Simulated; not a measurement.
# Into the barrier: TaN/AlN/W

The density of states of TaN/AlN/W, layer by layer along the current (PBE). Dotted lines bound the barrier, the dashed one is the Fermi level; the scale's end colour stands for higher values too. The parts are TaN rock salt (001), AlN zinc blende (001) and W bcc (001). To fit on one net, parts of the stack are strained in the plane by up to 1.9 %. Spin–orbit coupling is left out. The barrier's end planes leave it with Al₅N₄ in the cell rather than whole units of AlN. The stack stands between vacuum, so its outermost layers are free surfaces.

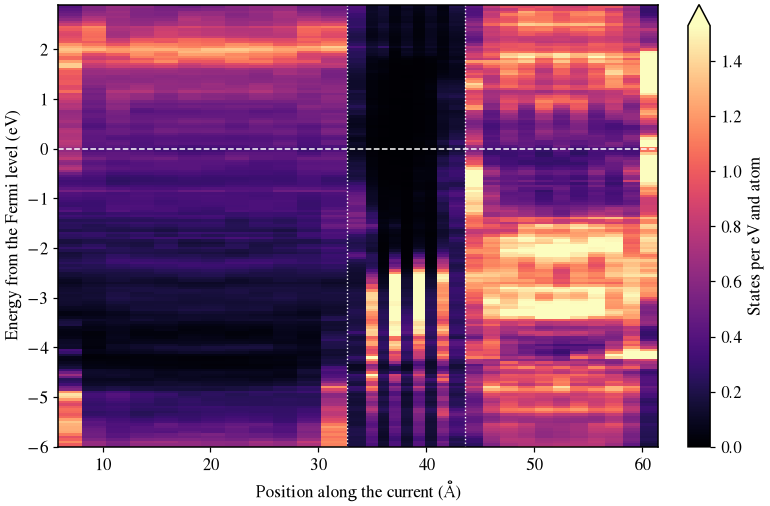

Within 0.15 eV of the Fermi level the layers inside both electrodes have about 0.38 states per eV and atom; the barrier's first layer has 0.096 (Al), its last one 0.21 (Al), and those between them 0.0043 to 0.12 (N) and 0.0043 to 0.026 (Al). States of a metal reach a little way into an insulator beside it; here few of them are left in the middle. Only some of the empty bands were computed, so the map stops below the last of them and may lack states near its top.

Run time: 12 min on 4 threads of Intel Xeon Platinum 8259CL at 2.50GHz (Skylake/Cascade Lake), shared host (SCF, transmission and DOS, PBE, Ta12Al5W11N16, 44 atoms, k-mesh 10×10×1, cutoff 420 eV).
